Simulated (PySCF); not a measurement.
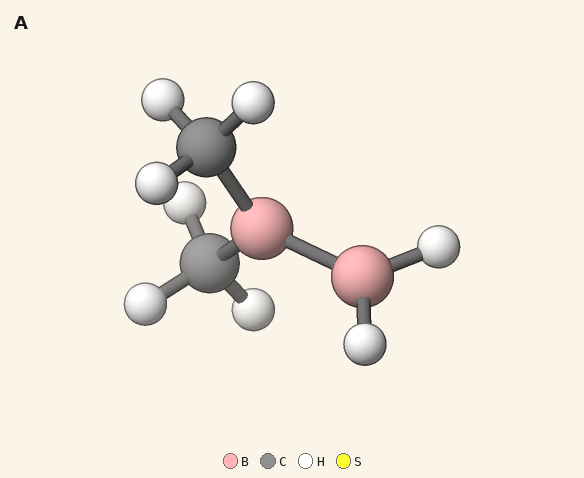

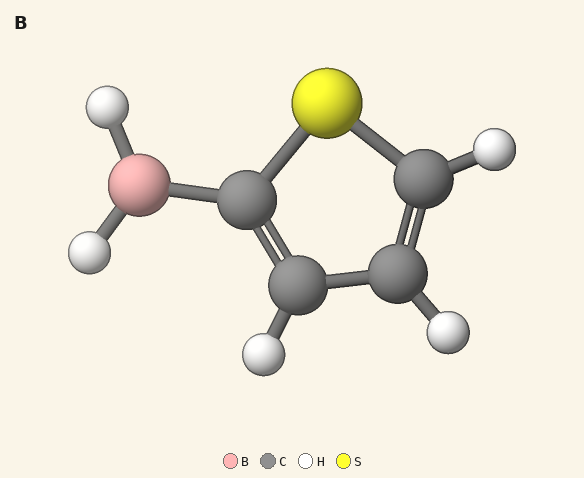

Two related species, optimised with GFN2-xTB; properties computed with PySCF 2.14.0. Both: charge 0, singlet.

**What are A and B?**

A is C2H8B2 (BB(C)C), B is C4H5BS (Bc1cccs1).

Compare them. With ωB97X-D/def2-SVPD: dipole moment (D), HOMO–LUMO gap (eV), HOMO energy (Kohn–Sham orbital) (eV), lowest vertical singlet excitation (eV), mean static polarisability (bohr³).

| quantity | A | B |
| --- | --- | --- |
| dipole moment (D) | 0.56 | 1.93 |
| HOMO–LUMO gap (eV) | 10.24 | 8.88 |
| HOMO energy (Kohn–Sham orbital) (eV) | −9.78 | −9.21 |
| lowest vertical singlet excitation (eV) | 4.86 | 4.87 |
| mean static polarisability (bohr³) | 54.4 | 78.8 |

Each is one conformer, and no frequency run is at hand to confirm it as a minimum.

The geometry is semi-empirical. Around B such bond lengths and angles can be off by a tenth of an ångström or more and by several degrees, and values that hang on the shape move with them.

Of two timed runs behind this (TDDFT wB97X-D/def2-SVPD; inputs of 11 to 12 atoms), the shorter took 24 s of wall time and the longer 39 s, on one thread of Arm Neoverse N1. The hosts were shared, so the times are rough.
